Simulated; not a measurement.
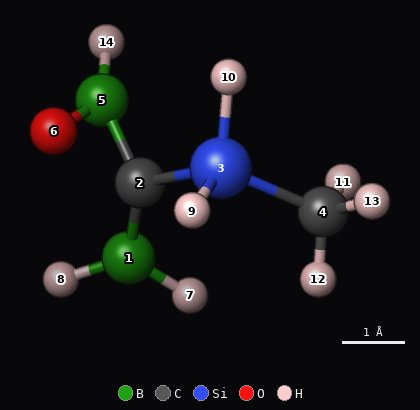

**Figure 1.** The starting structure (ball-and-stick view, seen at a tilt; atoms are numbered from 1 in the order of the input).

# Nudged elastic band, with input and output: C2H8B2OSi

System: C2H8B2OSi.
Method: RKS BLYP-D4/def2-SVP.

It belongs to a series of runs on one base structure; here: band between the two ends. Figures and captions count atoms from 1; the log counts them from 0 in places.

### The input
```yaml
crystal:
  periodic: [false, false, false]
  atoms:
    - { symbol: B, position_ang: [-1.961247, 0.068831, 0.083508] }
    - { symbol: C, position_ang: [-0.631129, 0.690397, -0.27797] }
    - { symbol: Si, position_ang: [1.064582, 0.313995, 0.501848] }
    - { symbol: C, position_ang: [1.206491, -1.55178, 0.794298] }
    - { symbol: B, position_ang: [-0.579669, 1.337807, -1.716509] }
    - { symbol: O, position_ang: [-0.713542, 2.269541, -0.799529] }
    - { symbol: H, position_ang: [-1.977662, -1.105275, 0.39788] }
    - { symbol: H, position_ang: [-3.000565, 0.689214, 0.020701] }
    - { symbol: H, position_ang: [1.194685, 1.071522, 1.791142] }
    - { symbol: H, position_ang: [2.143802, 0.791698, -0.427521] }
    - { symbol: H, position_ang: [1.072293, -2.11321, -0.152043] }
    - { symbol: H, position_ang: [0.437434, -1.899301, 1.512193] }
    - { symbol: H, position_ang: [2.205124, -1.803021, 1.206258] }
    - { symbol: H, position_ang: [-0.473598, 1.210483, -2.905555] }
basis:
  gaussian: { orbitals: def2-SVP }
hamiltonian:
  xc: blyp
  dispersion: d4
neb:
  order_check: false
  images: 7
  f_tol: 0.03
  max_iterations: 60
  initial_path: idpp
  final_atoms:
    - { symbol: B, position_ang: [-1.96065134, 0.07466051, 0.08601178] }
    - { symbol: C, position_ang: [-0.62899418, 0.69497724, -0.27242469] }
    - { symbol: Si, position_ang: [1.06616233, 0.31615958, 0.5070943] }
    - { symbol: C, position_ang: [1.20753943, -1.55084055, 0.79084841] }
    - { symbol: B, position_ang: [-0.58253792, 1.32865741, -1.71810156] }
    - { symbol: O, position_ang: [-0.70987399, 2.26657976, -0.80620599] }
    - { symbol: H, position_ang: [-3.00044289, 0.69442701, 0.01307303] }
    - { symbol: H, position_ang: [-1.97937988, -1.09930146, 0.4014105] }
    - { symbol: H, position_ang: [1.19397072, 1.0669126, 1.80084505] }
    - { symbol: H, position_ang: [2.14653488, 0.79958342, -0.41795896] }
    - { symbol: H, position_ang: [1.07660846, -2.10790292, -0.15871881] }
    - { symbol: H, position_ang: [0.43596357, -1.90210841, 1.50444422] }
    - { symbol: H, position_ang: [2.20458541, -1.80452147, 1.20517516] }
    - { symbol: H, position_ang: [-0.48248561, 1.19361828, -2.90679143] }
```

Run as:
```bash
dft run input.yaml --threads 2 --pin off --max-ram 3072MiB --backend cpu --events-out ev --progress --plain --runs-dir out
```

### What the program printed
```
Engine: dft, x86_64-unknown-linux-gnu
Functional definition: BLYP
  parameter beta = 0.0042
  parameter a = 0.04918
  parameter b = 0.132
  parameter c = 0.2533
  parameter d = 0.349
  exchange = b88_x(beta = beta)
  correlation = lyp_c(a = a, b = b, c = c, d = d)
1427 factors; their error is unknown
mean field evaluation 1: about -13459.6730 eV, gradient 6.9e1 eV
mean field evaluation 2: about -13435.9336 eV, gradient 1.2e2 eV
mean field evaluation 4: about -13471.3029 eV, gradient 1.5e1 eV
mean field evaluation 8: about -13471.7702 eV, gradient 1.1e-1 eV
mean field evaluation 16: about -13471.6990 eV, gradient 1.1e-3 eV
mean field -13471.69900626 eV, -495.0758070345 hartree, gradient 2.4e-5 eV, S^2 0.000000; 0 other end points of the search recorded, 0 dependent functions left out
the calculation of the forces begins
reference -13471.69940347 eV, -495.0758216315 hartree; 26, 26 occupied and 102, 102 virtual orbitals, 1427 factors
1427 factors; their error is unknown
mean field evaluation 32: about -13471.6992 eV, gradient 3.7e-2 eV
mean field -13471.69916307 eV, -495.0758127972 hartree, gradient 2.4e-5 eV, S^2 0.000000; 0 other end points of the search recorded, 0 dependent functions left out
[... from here on the field's lines of each further geometry are left out, up to the last ...]
NEB iter   1: max|band force component| = 2.296e0 eV/Å  barrier→ = 0.8600 eV  barrier← = 0.8599 eV  Δτ_max = 0.1143 Å  (274 SCF iters)
NEB iter   2: max|band force component| = 1.024e0 eV/Å  barrier→ = 0.6753 eV  barrier← = 0.6752 eV  Δτ_max = 0.1189 Å  (212 SCF iters)
NEB iter   3: max|band force component| = 5.675e-1 eV/Å  barrier→ = 0.6176 eV  barrier← = 0.6176 eV  Δτ_max = 0.0703 Å  (213 SCF iters)
NEB iter   4: max|band force component| = 2.368e-1 eV/Å  barrier→ = 0.5985 eV  barrier← = 0.5984 eV  CI = image 4  Δτ_max = 0.0798 Å  (215 SCF iters)
NEB iter   5: max|band force component| = 2.060e-1 eV/Å  barrier→ = 0.5907 eV  barrier← = 0.5907 eV  CI = image 4  Δτ_max = 0.0575 Å  (214 SCF iters)
NEB iter   6: max|band force component| = 1.401e-1 eV/Å  barrier→ = 0.5867 eV  barrier← = 0.5866 eV  CI = image 4  Δτ_max = 0.0467 Å  (216 SCF iters)
NEB iter   7: max|band force component| = 7.728e-2 eV/Å  barrier→ = 0.5847 eV  barrier← = 0.5847 eV  CI = image 4  Δτ_max = 0.0481 Å  (218 SCF iters)
NEB iter   8: max|band force component| = 7.045e-2 eV/Å  barrier→ = 0.5829 eV  barrier← = 0.5828 eV  CI = image 4  Δτ_max = 0.0411 Å  (219 SCF iters)
NEB iter   9: max|band force component| = 7.527e-2 eV/Å  barrier→ = 0.5819 eV  barrier← = 0.5818 eV  CI = image 4  Δτ_max = 0.0206 Å  (218 SCF iters)
NEB iter  10: max|band force component| = 1.166e-1 eV/Å  barrier→ = 0.5816 eV  barrier← = 0.5815 eV  CI = image 4  Δτ_max = 0.0103 Å  (222 SCF iters)
NEB iter  11: max|band force component| = 4.482e-2 eV/Å  barrier→ = 0.5814 eV  barrier← = 0.5813 eV  CI = image 4  Δτ_max = 0.0206 Å  (224 SCF iters)
NEB iter  12: max|band force component| = 3.351e-2 eV/Å  barrier→ = 0.5811 eV  barrier← = 0.5811 eV  CI = image 4  Δτ_max = 0.0206 Å  (215 SCF iters)
NEB iter  13: max|band force component| = 2.202e-2 eV/Å  barrier→ = 0.5809 eV  barrier← = 0.5808 eV  CI = image 4  Δτ_max = 0.0206 Å  (222 SCF iters)
the calculation of the forces begins
reference -13471.68857193 eV, -495.0754235801 hartree; 26, 26 occupied and 102, 102 virtual orbitals, 1427 factors
1427 factors; their error is unknown
mean field -13471.12565679 eV, -495.0547368300 hartree, gradient 1.8e-5 eV, S^2 0.000000; 1 other end points of the search recorded, 0 dependent functions left out
the calculation of the forces begins
reference -13471.12605316 eV, -495.0547513964 hartree; 26, 26 occupied and 102, 102 virtual orbitals, 1427 factors
NEB iter  14: max|band force component| = 2.499e-2 eV/Å  barrier→ = 0.5807 eV  barrier← = 0.5806 eV  CI = image 4  Δτ_max = 0.0000 Å  (248 SCF iters)
```

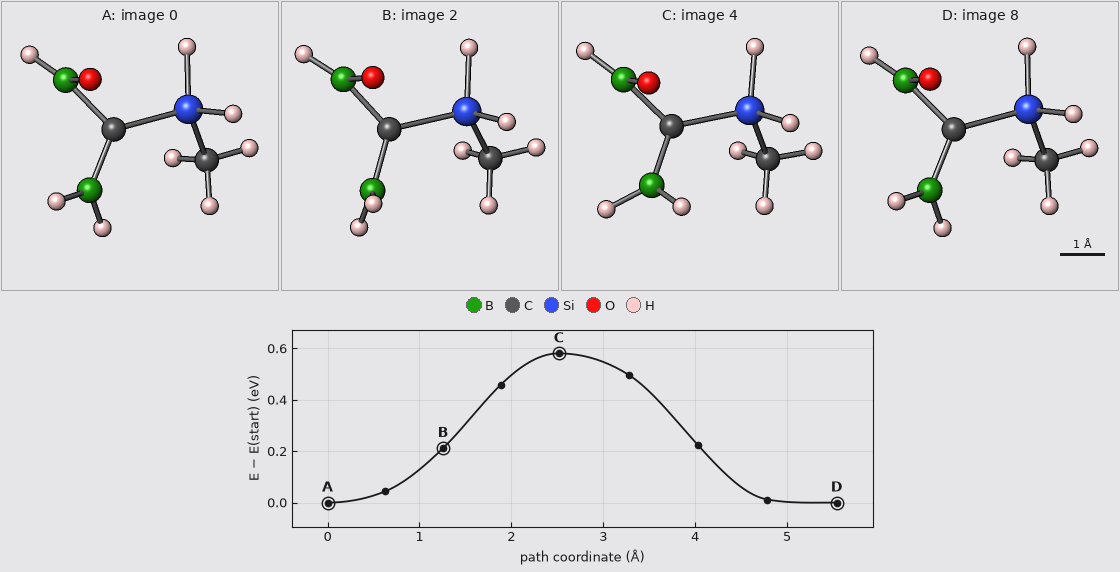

**Figure 2.** Images of the last band (counted from 0; ball-and-stick, seen at a tilt) above the energy along the path; the line is a cubic interpolation that uses the forces. The highest image is number 4, 0.581 eV above the start and 0.581 eV above the end (the climbing image); start and end have the same energy. The path is 5.54 Å long. The band converged in 14 iterations.

```
Total energy: -13471.80323766 eV, -495.0796374677 hartree
Atom 0 at    -1.993942     0.057077    -0.068445 Å, force     0.002422    -0.001416    -0.003899 eV/Å
Atom 1 at    -0.537062     0.365416    -0.585791 Å, force    -0.003310     0.000257     0.002269 eV/Å
Atom 2 at     0.985458     0.418636     0.542555 Å, force    -0.000526     0.000572     0.001994 eV/Å
Atom 3 at     1.345684    -1.351431     1.127475 Å, force    -0.000034     0.001430    -0.001982 eV/Å
Atom 4 at    -0.530675     0.854655    -2.038200 Å, force    -0.000775    -0.000339    -0.002673 eV/Å
Atom 5 at    -0.913401     1.872099    -1.244872 Å, force     0.002303    -0.003857    -0.001381 eV/Å
Atom 6 at    -2.752837    -0.661135    -0.688964 Å, force    -0.002360     0.001159     0.001199 eV/Å
Atom 7 at    -2.383292     0.579791     0.955861 Å, force     0.000160     0.002509     0.002372 eV/Å
Atom 8 at     0.710982     1.308610     1.720013 Å, force    -0.000270    -0.000955     0.002059 eV/Å
Atom 9 at     2.147597     0.973914    -0.229530 Å, force    -0.000145     0.000669     0.001526 eV/Å
Atom 10 at     1.537269    -2.025447     0.268336 Å, force     0.000276     0.000368    -0.000704 eV/Å
Atom 11 at     0.492165    -1.761519     1.705209 Å, force     0.001127    -0.000032    -0.001046 eV/Å
Atom 12 at     2.238670    -1.369408     1.784992 Å, force     0.000365    -0.000032    -0.000361 eV/Å
Atom 13 at    -0.359618     0.709644    -3.219937 Å, force     0.000766    -0.000333     0.000628 eV/Å
Dipole moment:     0.203767    -0.368831     0.031273 e Å
this run last wrote the band of iteration 14 to [file]; this run last wrote the band within `neb.f_tol` of iteration 13 to [file]
```

### The last band as extended XYZ (Å, eV, eV/Å)
```
14
Properties=species:S:1:pos:R:3:forces:R:3 image=0 energy=-13472.38352
B    -1.9612    0.0688    0.0835    0.0021  -0.0004   0.0030
C    -0.6311    0.6904   -0.2780   -0.0003   0.0087   0.0029
Si    1.0646    0.3140    0.5018   -0.0006  -0.0010  -0.0011
C     1.2065   -1.5518    0.7943    0.0013   0.0016   0.0013
B    -0.5797    1.3378   -1.7165   -0.0005  -0.0030  -0.0081
O    -0.7135    2.2695   -0.7995   -0.0003  -0.0038   0.0065
H    -1.9777   -1.1053    0.3979    0.0000  -0.0025  -0.0014
H    -3.0006    0.6892    0.0207   -0.0026   0.0011  -0.0011
H     1.1947    1.0715    1.7911    0.0006   0.0006   0.0005
H     2.1438    0.7917   -0.4275    0.0012   0.0001  -0.0006
H     1.0723   -2.1132   -0.1520   -0.0004  -0.0007  -0.0014
H     0.4374   -1.8993    1.5122   -0.0016  -0.0005   0.0009
H     2.2051   -1.8030    1.2063    0.0001  -0.0006   0.0001
H    -0.4736    1.2105   -2.9056    0.0009   0.0004  -0.0016
14
Properties=species:S:1:pos:R:3:forces:R:3 image=1 energy=-13472.33932
B    -1.9833    0.0862    0.0842   -0.0032  -0.0047  -0.0046
C    -0.6498    0.6017   -0.4147    0.0018   0.0250   0.0227
Si    1.0109    0.2969    0.4763    0.0095  -0.0049  -0.0037
C     1.2762   -1.5373    0.8658   -0.0070  -0.0018  -0.0065
B    -0.5827    1.2703   -1.8315    0.0033   0.0052   0.0165
O    -0.6769    2.2149   -0.9189   -0.0090   0.0097   0.0095
H    -2.1108   -1.1077    0.2725    0.0582  -0.0104   0.0859
H    -2.9173    0.8283    0.2927   -0.0560  -0.0103  -0.0988
H     0.9809    1.0921    1.7489    0.0277   0.0019   0.0016
H     2.1212    0.8239   -0.3842    0.0028  -0.0041  -0.0091
H     1.3648   -2.1450   -0.0566   -0.0196   0.0011  -0.0111
H     0.4454   -1.9461    1.4745   -0.0086   0.0040  -0.0052
H     2.2155   -1.6548    1.4452   -0.0064  -0.0120  -0.0111
H    -0.5070    1.1476   -3.0256    0.0065   0.0016   0.0138
14
Properties=species:S:1:pos:R:3:forces:R:3 image=2 energy=-13472.17115
B    -1.9895    0.0687    0.0390    0.0040  -0.0052   0.0130
C    -0.6438    0.5196   -0.5210   -0.0264   0.0361   0.0103
Si    0.9741    0.3120    0.4822    0.0014  -0.0187  -0.0060
C     1.3090   -1.4883    0.9618   -0.0142  -0.0126  -0.0135
B    -0.5582    1.1718   -1.9248    0.0073   0.0382   0.0065
O    -0.6622    2.1420   -1.0279    0.0418   0.0408   0.0231
H    -2.3262   -1.0937   -0.0561    0.1523  -0.1111   0.1930
H    -2.7245    0.8523    0.5978   -0.1324   0.0619  -0.1756
H     0.8284    1.1467    1.7218    0.0093  -0.0098  -0.0107
H     2.1033    0.8705   -0.3315   -0.0150  -0.0184  -0.0264
H     1.4562   -2.1284    0.0696   -0.0146  -0.0158  -0.0092
H     0.4767   -1.9090    1.5609   -0.0083  -0.0090  -0.0073
H     2.2311   -1.5395    1.5776   -0.0093  -0.0067  -0.0134
H    -0.4872    1.0463   -3.1206    0.0041   0.0303   0.0161
14
Properties=species:S:1:pos:R:3:forces:R:3 image=3 energy=-13471.92392
B    -1.9937    0.0501   -0.0155    0.0065  -0.0183   0.0165
C    -0.5993    0.4505   -0.5709   -0.0548   0.0443  -0.0079
Si    0.9721    0.3602    0.5109   -0.0059  -0.0240  -0.0044
C     1.3268   -1.4209    1.0522   -0.0117  -0.0109  -0.0086
B    -0.5397    1.0261   -1.9933    0.0178   0.0533  -0.0039
O    -0.7395    2.0330   -1.1365    0.1023   0.0571   0.0172
H    -2.5702   -0.9447   -0.4039    0.1112  -0.1886   0.1515
H    -2.5258    0.7469    0.8221   -0.1029   0.1124  -0.1147
H     0.7578    1.2279    1.7178   -0.0070  -0.0138  -0.0109
H     2.1186    0.9196   -0.2798   -0.0271  -0.0148  -0.0242
H     1.5003   -2.0805    0.1787   -0.0074  -0.0151  -0.0037
H     0.4841   -1.8369    1.6408   -0.0019  -0.0135  -0.0015
H     2.2330   -1.4512    1.6917   -0.0058  -0.0002  -0.0091
H    -0.4375    0.8908   -3.1856   -0.0131   0.0321   0.0037
14
Properties=species:S:1:pos:R:3:forces:R:3 image=4 energy=-13471.80284
B    -1.9939    0.0571   -0.0684    0.0024  -0.0014  -0.0039
C    -0.5371    0.3654   -0.5858   -0.0033   0.0003   0.0023
Si    0.9855    0.4186    0.5426   -0.0005   0.0006   0.0020
C     1.3457   -1.3514    1.1275    0.0000   0.0014  -0.0020
B    -0.5307    0.8547   -2.0382   -0.0008  -0.0003  -0.0027
O    -0.9134    1.8721   -1.2449    0.0023  -0.0039  -0.0014
H    -2.7528   -0.6611   -0.6890   -0.0024   0.0012   0.0012
H    -2.3833    0.5798    0.9559    0.0002   0.0025   0.0024
H     0.7110    1.3086    1.7200   -0.0003  -0.0010   0.0021
H     2.1476    0.9739   -0.2295   -0.0001   0.0007   0.0015
H     1.5373   -2.0254    0.2683    0.0003   0.0004  -0.0007
H     0.4922   -1.7615    1.7052    0.0011   0.0000  -0.0010
H     2.2387   -1.3694    1.7850    0.0004   0.0000  -0.0004
H    -0.3596    0.7096   -3.2199    0.0008  -0.0003   0.0006
14
Properties=species:S:1:pos:R:3:forces:R:3 image=5 energy=-13471.88618
B    -1.9921    0.0151   -0.0539    0.0081  -0.0065   0.0106
C    -0.5584    0.3605   -0.5991   -0.0311   0.0133  -0.0010
Si    0.9561    0.4908    0.5364    0.0030   0.0091   0.0084
C     1.3193   -1.2606    1.1826   -0.0073   0.0160  -0.0068
B    -0.4769    0.7286   -2.0977    0.0230  -0.0275  -0.0067
O    -0.9301    1.7765   -1.4084    0.0016  -0.0158  -0.0364
H    -2.8792   -0.2958   -0.8203   -0.0534   0.1378  -0.0332
H    -2.2480    0.0948    1.1294    0.0478  -0.1467   0.0743
H     0.6789    1.4189    1.6830   -0.0014   0.0114   0.0042
H     2.1296    1.0149   -0.2419   -0.0050   0.0085  -0.0014
H     1.5356   -1.9595    0.3493   -0.0058   0.0138  -0.0037
H     0.4590   -1.6619    1.7562   -0.0057   0.0096  -0.0045
H     2.1998   -1.2494    1.8575   -0.0059   0.0102  -0.0028
H    -0.2065    0.4980   -3.2446    0.0321  -0.0331  -0.0012
14
Properties=species:S:1:pos:R:3:forces:R:3 image=6 energy=-13472.15997
B    -1.9991   -0.0202   -0.0594   -0.0045  -0.0026   0.0075
C    -0.6225    0.4392   -0.5737   -0.0503   0.0671   0.0203
Si    0.9168    0.5636    0.5413   -0.0115   0.0264   0.0055
C     1.2916   -1.1700    1.2260   -0.0143   0.0182  -0.0099
B    -0.4248    0.6133   -2.1273    0.0233  -0.0254  -0.0089
O    -0.8349    1.7356   -1.5791    0.0542   0.0069  -0.0506
H    -2.9715    0.0335   -0.7811   -0.0612   0.2137   0.0419
H    -2.1374   -0.4346    1.0718    0.0740  -0.2909  -0.0148
H     0.6680    1.5225    1.6683    0.0154   0.0200   0.0143
H     2.0828    1.0608   -0.2657   -0.0183   0.0143  -0.0083
H     1.5271   -1.8860    0.4124   -0.0164   0.0244  -0.0109
H     0.4324   -1.5707    1.8006   -0.0131   0.0159  -0.0076
H     2.1666   -1.1300    1.9077   -0.0117   0.0172  -0.0101
H    -0.1083    0.2139   -3.2132    0.0344  -0.1052   0.0315
14
Properties=species:S:1:pos:R:3:forces:R:3 image=7 energy=-13472.37150
B    -1.9989   -0.0487   -0.1088    0.0032   0.0025  -0.0076
C    -0.6536    0.4882   -0.5537   -0.0037   0.0122   0.0074
Si    0.8962    0.6267    0.5465    0.0002   0.0061   0.0059
C     1.2651   -1.0822    1.2804   -0.0015   0.0052  -0.0046
B    -0.3922    0.5049   -2.1108    0.0030  -0.0041  -0.0066
O    -0.7425    1.6977   -1.6884    0.0119   0.0000  -0.0004
H    -3.0342    0.3203   -0.6191   -0.0132   0.0430   0.0276
H    -2.0298   -0.8983    0.7594    0.0154  -0.0623  -0.0359
H     0.6654    1.6317    1.6373    0.0025   0.0062   0.0020
H     2.0456    1.0992   -0.2961   -0.0038   0.0023  -0.0032
H     1.4852   -1.8180    0.4807   -0.0075   0.0047   0.0001
H     0.4039   -1.4584    1.8674   -0.0041   0.0062   0.0031
H     2.1457   -1.0314    1.9532   -0.0006   0.0033  -0.0024
H    -0.0688   -0.0608   -3.1192   -0.0018  -0.0253   0.0147
14
Properties=species:S:1:pos:R:3:forces:R:3 image=8 energy=-13472.38344
B    -1.9606    0.0748    0.0872   -0.0105  -0.0018  -0.0105
C    -0.6292    0.6946   -0.2730   -0.0037  -0.0023  -0.0077
Si    1.0665    0.3169    0.5059   -0.0038   0.0052   0.0030
C     1.2081   -1.5497    0.7923   -0.0004  -0.0074   0.0011
B    -0.5837    1.3262   -1.7196    0.0026  -0.0011   0.0071
O    -0.7104    2.2654   -0.8090    0.0006   0.0064   0.0012
H    -3.0004    0.6944    0.0140    0.0092  -0.0045   0.0046
H    -1.9791   -1.0988    0.4043    0.0023   0.0035   0.0052
H     1.1951    1.0695    1.7985    0.0014  -0.0009  -0.0019
H     2.1463    0.7990   -0.4205   -0.0001  -0.0017  -0.0018
H     1.0765   -2.1081   -0.1564   -0.0001   0.0024   0.0024
H     0.4370   -1.9000    1.5069    0.0011   0.0019  -0.0023
H     2.2054   -1.8028    1.2063    0.0004   0.0007  -0.0002
H    -0.4844    1.1895   -2.9082    0.0010  -0.0004  -0.0002
```

### Results in brief

| quantity | value |
| --- | --- |
| outcome | converged |
| highest image above the start | 0.581 eV |
| highest image above the end | 0.581 eV |
| hardware | 2 threads of Intel Xeon (Granite Rapids), 16 GiB of memory available, shared host |
| wall time | 2.1 min (CPU time 4.2 min) |
| peak memory | 0.2 GiB |

Whether the highest image is a saddle point, and of what order, was not checked.
